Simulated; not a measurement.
# Stretching a chain: zigzag Si chain

Runs of a zigzag Si chain, by PBE; each point is a run of its own.

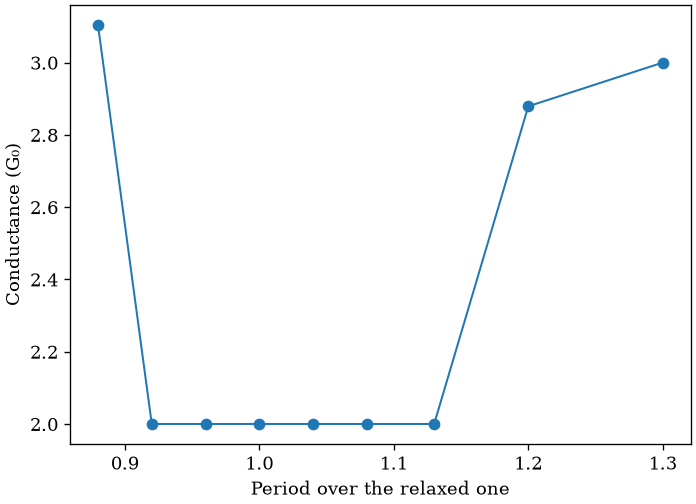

At the relaxed period the conductance is 2.00 G₀; squeezed to 0.88 of it the chain has 3.10 and drawn out to 1.30 it has 3.00. The atoms stay evenly spaced along the axis here, where a real chain might bend, pair up or break. The values count the open channels of a perfect chain, without contacts. Thermal smearing keeps some of them from being whole numbers.

| Period over the relaxed one | Conductance (G₀) |
| --- | --- |
| 0.88 | 3.10 |
| 0.92 | 2.00 |
| 0.96 | 2.00 |
| 1 | 2.00 |
| 1.04 | 2.00 |
| 1.08 | 2.00 |
| 1.13 | 2.00 |
| 1.2 | 2.88 |
| 1.3 | 3.00 |

Unless a measurement is named, the values are calculated.

Measured cost of this study's runs, whether or not they are used above (SCF and transmission, PBE, spin-polarised, Si, 2 atoms, cutoff 420 eV), all on 4 threads of Arm Neoverse V1, shared host:

| k-mesh | runs | wall time |
| --- | --- | --- |
| 1×1×24 | 1 | 51 s |
| 1×1×23 | 1 | 47 s |
| 1×1×22 | 2 | 39 to 42 s each |
| 1×1×21 | 1 | 34 s |
| 1×1×20 | 1 | 39 s |
| 1×1×19 | 1 | 38 s |
| 1×1×18 | 1 | 39 s |
| 1×1×17 | 1 | 30 s |
